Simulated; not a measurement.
System: C$_{2}$H$_{7}$NSi.

Input

```
crystal:
  periodic: [false, false, false]
  atoms:
    - {symbol: H, position_ang: [-0.887200, 2.103878, -0.537431]}
    - {symbol: C, position_ang: [1.228387, 0.615042, -0.732139]}
    - {symbol: C, position_ang: [0.061022, 0.342717, -0.134733]}
    - {symbol: Si, position_ang: [-0.189013, -1.334612, 0.661106]}
    - {symbol: N, position_ang: [-0.957690, 1.269283, 0.025792]}
    - {symbol: H, position_ang: [1.433050, 1.583557, -1.182754]}
    - {symbol: H, position_ang: [2.018051, -0.122586, -0.771645]}
    - {symbol: H, position_ang: [-0.245871, -1.218881, 2.142732]}
    - {symbol: H, position_ang: [-1.488291, -1.911104, 0.210864]}
    - {symbol: H, position_ang: [0.922871, -2.231752, 0.264335]}
    - {symbol: H, position_ang: [-1.895517, 0.904457, 0.053774]}
basis:
  gaussian: {orbitals: def2-TZVPP}
hamiltonian: {xc: pbe0, dispersion: d4}
output: {orbitals: {seedname: orbitals}}
```

Run with:

```sh
dft run in.yaml --threads 4 --pin off --events-out ev --progress --plain --max-ram 9574MiB
```

The product side of a reaction path; geometry: PBE0-D4/def2-TZVP.

All numbers below come from an electronic-structure code, RKS PBE0-D4/def2-TZVPP.

> What will maps of the electron density and electron localisation function show?

C–C (1.34 Å): ρ is about 2.3 e/Å³ halfway; the ELF peaks at about 0.95 between the atoms: a short, multiple covalent bond.
C–N (1.39 Å): ρ at the midpoint is about 2.2 e/Å³; the ELF peaks at about 0.90 between the atoms: a covalent bond.
C–Si (1.87 Å): ρ at the midpoint is about 0.98 e/Å³; the ELF peaks at about 0.95 between the atoms (a covalent bond).
N–H (1.01 Å): ρ is about 2.9 e/Å³ halfway; the ELF climbs to about 1 towards the hydrogen, as it does in any bond to H: a covalent bond by its length.

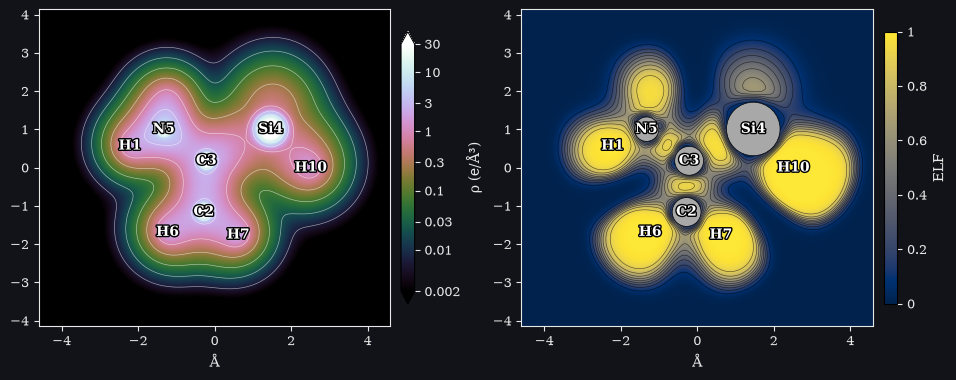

Computed electron density and electron localisation function on the plane of atoms C3, C2 and H6, in this order. Grey discs cover the atomic cores in the ELF map. 

A run of the PBE0-D4/def2-TZVPP calculation behind this (11 atoms in its input) took 3.1 s (wall time) on 4 threads of Arm Neoverse V1. The host was shared, so the time is rough. The program was a development build.
